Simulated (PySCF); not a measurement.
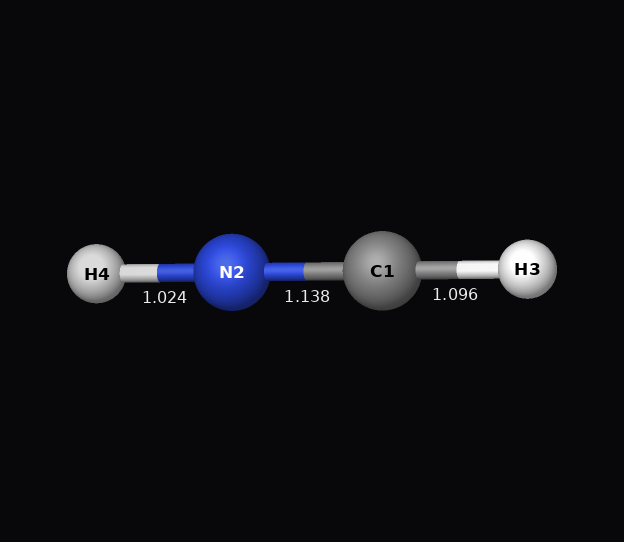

Bond lengths are marked in Å; every bond is drawn as one stick. The species has charge +1 and is a spin singlet. The computed structure is the end point of a PBE0-D3(BJ)/def2-SVP optimisation. No frequency run is at hand to confirm it as a minimum.

> Assign a bond order to each marked bond.

C1–N2 triple; C1–H3 single; N2–H4 single. This is one Lewis structure.

> Write the SMILES.

C#[NH+]

The PBE0-D3(BJ)/def2-SVP geometry optimisation behind this (4 atoms in its input) took 1.8 s of wall time on one thread of Arm Neoverse V2, with a peak memory of 0.25 GiB. The host was shared with other jobs.
